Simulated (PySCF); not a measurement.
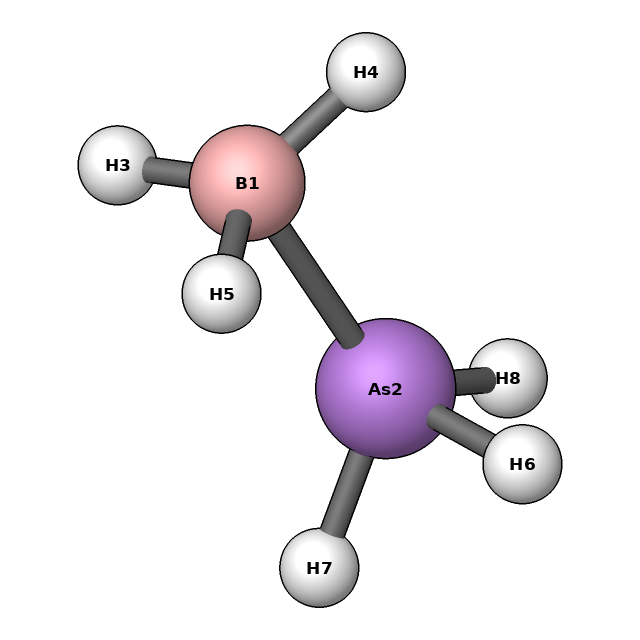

The questions are on isotropic NMR shieldings of the H atoms. Geometry: a frame of a GFN2-xTB molecular-dynamics simulation, not a minimum. Properties computed with GIAO PBE0/pcSseg-1 NMR shielding, non-relativistic, gas phase (PySCF 2.14.0).

### Which H atom is the most shielded (lowest chemical shift)?

H3 (29.79 ppm).

### Which H atom is the least shielded (highest chemical shift)?

H8 (27.55 ppm).

### How wide is the range of H shifts?

2.24 ppm.

Give the isotropic NMR shieldings of the H atoms atom by atom.

```tsv
atom	σ (ppm)
H3	29.79
H4	28.70
H5	27.92
H6	29.49
H7	28.80
H8	27.55
```

Run time: the PBE0/pcSseg-1 NMR shielding run behind this (8 atoms in its input) needed 14 s (wall time) on one thread (processor not recorded).
